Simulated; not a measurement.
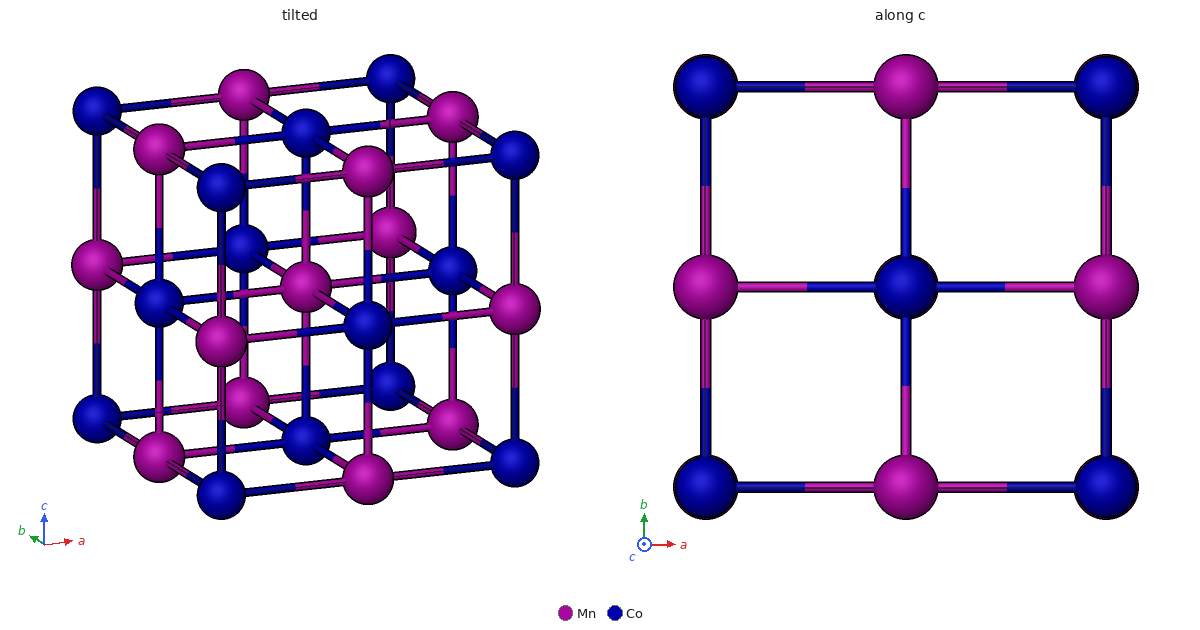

The crystal in a ball-and-stick representation, seen slightly off an axis and along the c axis. The lines enclose the conventional unit cell; boundary atoms appear with their images. Cell: a = 4.67 Å, b = 4.67 Å, c = 4.67 Å, α = 90.00°, β = 90.00°, γ = 90.00°.

The initial geometry was a structure type filled with these elements by a generator (whether the compound takes this form wasn't checked). Earlier steps of the study may have refined or changed the cell and positions. An electronic-structure calculation with the program was run on it.

### What is this?

The stoichiometry is MnCo. The symmetry is that of Fm-3m (No. 225), on a face-centred cubic lattice. In terms of structure types, this is rock salt (NaCl type). The cell has 8 atoms, namely 4 Mn, 4 Co. Each Mn atom is coordinated by six Co in an octahedral arrangement at about 2.3 Å. The Co atoms are each bonded to six Mn in an octahedral arrangement at about 2.3 Å. The bonds build a three-dimensional framework.

The calculation used an electronic-structure code, DFT PBE, scalar-relativistic, plane waves, PAW, with wavefunction cutoff 420 eV, k-points about 0.12 Å⁻¹ apart, Gaussian smearing of 0.1 eV, collinear spins.

### Which atoms carry magnetic moments in this run, and how do they order?

The state reached is ferromagnetic. Sizes: Mn 2.4 μB and Co 0.4 μB; net moment 2.9 μB in the run's cell of 2 atoms.

### Does it come out as a metal, or with a gap?

A metal: bands cross the Fermi level.

### What are the atomic charges by Bader's partition?

Mn +0.40 e; Co -0.40 e.

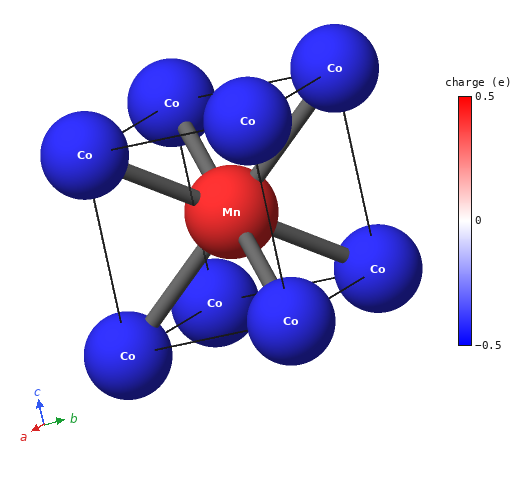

The atoms coloured by those charges. The run's cell of 2 atoms is drawn, so axes and origin can differ from the first picture.

### Has the structure come to rest?

Yes. All forces vanish to within 0.01 eV/Å. The pressure is 0.0 GPa, close to zero.

Timing: the PBE single point behind this (2 atoms in its input) took 68 s of wall time on one thread of AMD EPYC 7R43 (Zen 3), with a peak memory of 1.1 GiB. Launch command: `dft run input.yaml --threads 1 --pin off --max-ram 2560MiB --backend cpu --events-out ev --progress --plain --runs-dir out`. The host was shared, and the program was a development build.
